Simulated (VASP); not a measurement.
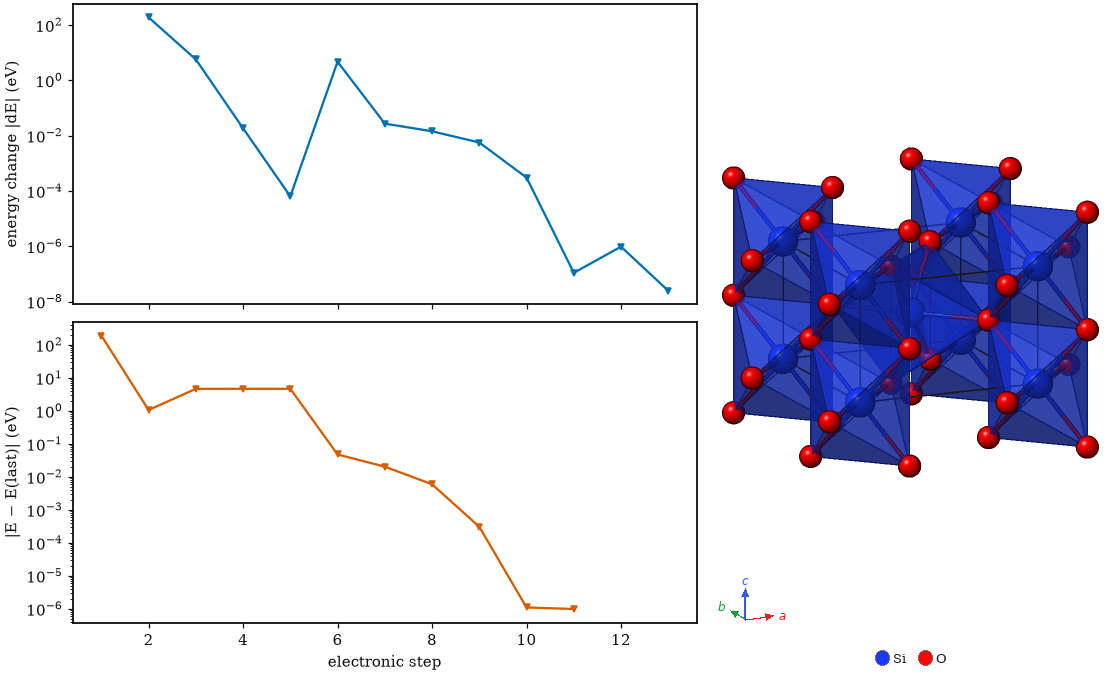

Beside the plot: the structure in its conventional cell.

The plot shows the electronic steps of a calculation: energy change |dE|, distance of the free energy from its last value. Energy differences below 3 × 10⁻⁸ eV aren't drawn.

SiO₂ (6 atoms in the cell), run with VASP.

INCAR
```
ENCUT = 520.000000
SIGMA = 0.020000
EDIFF = 1.00e-07
GGA = PE
PREC = Accurate
IBRION = -1
ISIF = 2
ISMEAR = -1
NELM = 120
NSW = 0
LASPH = .TRUE.
LCHARG = .FALSE.
LWAVE = .FALSE.
LREAL = .FALSE.
NBANDS = 56
```

KPOINTS
```
KPOINTS created by Atomic Simulation Environment
0
Gamma
6 6 10
0 0 0
```

POSCAR
```
Si O
 1.0000000000000000
     4.1851887985999996    0.0000000000000000    0.0000000000000000
     0.0000000000000000    4.1851887985999996    0.0000000000000000
     0.0000000000000000    0.0000000000000000    2.6154630930999998
 Si  O
   2   4
Cartesian
  0.0000000000000000 -0.0000000000000000  0.0000000000000000
  2.0925943992999998  2.0925943992999998  1.3077315465499999
  1.2807707916413076  1.2807707916413076  0.0000000000000000
  0.8118236076586919  3.3733651909413074  1.3077315465499999
  3.3733651909413074  0.8118236076586919  1.3077315465499999
  2.9044180069586920  2.9044180069586920  0.0000000000000000
```

How did this run end?

Answer. It converged, after 13 steps. The energy change falls unevenly and jumps up by a factor of two or more twice on the way down, most sharply at step 6 (by about 5 orders of magnitude). The jump at step 6 comes where the charge density, held fixed for the first 5 steps, starts to be updated.

Run time: the VASP run behind this (6 atoms in its input) took 67 s of wall time on one MPI rank of Intel Xeon Platinum 8488C. The command was `mpirun -np 1 vasp_std`. The host was shared with other jobs, which can slow a run.
